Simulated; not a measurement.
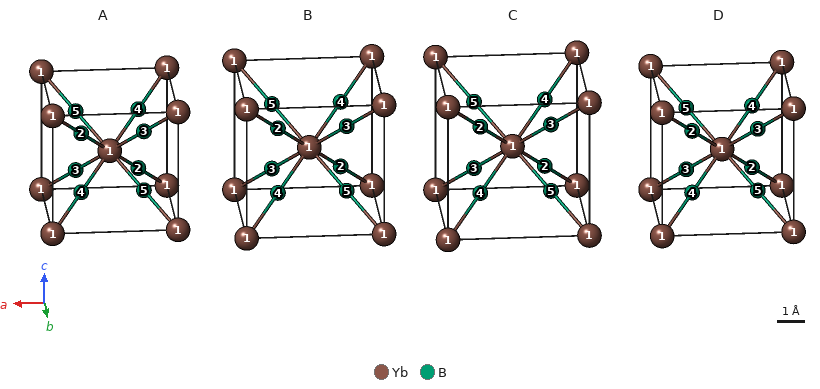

4 geometries from one relaxation of solid YbB4 (a generated structure, set up in Im-3m) (coarse preliminary run), in shuffled order. A ball-and-stick model of the conventional cell (2 times the calculation's cell), seen from a free direction. Lengths and directions refer to the drawn axes.

These are results of DFT PBE, scalar-relativistic, plane waves, PAW, not measurements. Set-up: plane-wave cutoff 420 eV; k-point mesh 6 × 6 × 6; occupations gaussian; smearing width 0.1 eV; no spin polarisation; cell and atoms relaxed; force threshold 0.04 eV/Å; at most 70 steps.

Order the frames from highest to lowest energy.

A, D, B, C. They are steps 0, 1, 2, 7, at +404 meV per atom, +151 meV per atom, +29.0 meV per atom relative to the last. No atom moves by more than 0.005 Å relative to the cell. Cell: a = b = c 4.696 → 5.292 Å (+12.7 %). Volume +43.2 %. Near-neighbour distances that change, for instance: Yb1–B2 2.033 → 2.292 Å. The space group stays Im-3m (No. 229). The energy falls by 404 meV per atom in 5 accepted moves (7 points after the start). All forces vanish by symmetry, so only the cell relaxes. Pressure: 36.26 GPa at the start and 0.21 GPa at the end. At 2 points the geometry stayed and the basis and grid were re-selected for the new cell (energy shift of 14.4 meV per atom at most each time).

Limits of the set-up: 4f states are treated without a Hubbard U.

The PBE cell relaxation behind this (5 atoms in its input) took 30 s (wall time) on one thread of Arm Neoverse N1, with a peak memory of 0.35 GiB. The command was `dft run input.yaml --threads 1 --pin off --max-ram 2560MiB --backend cpu --events-out ev --progress --plain --runs-dir out`. The host was shared with other jobs. The program was a development build.
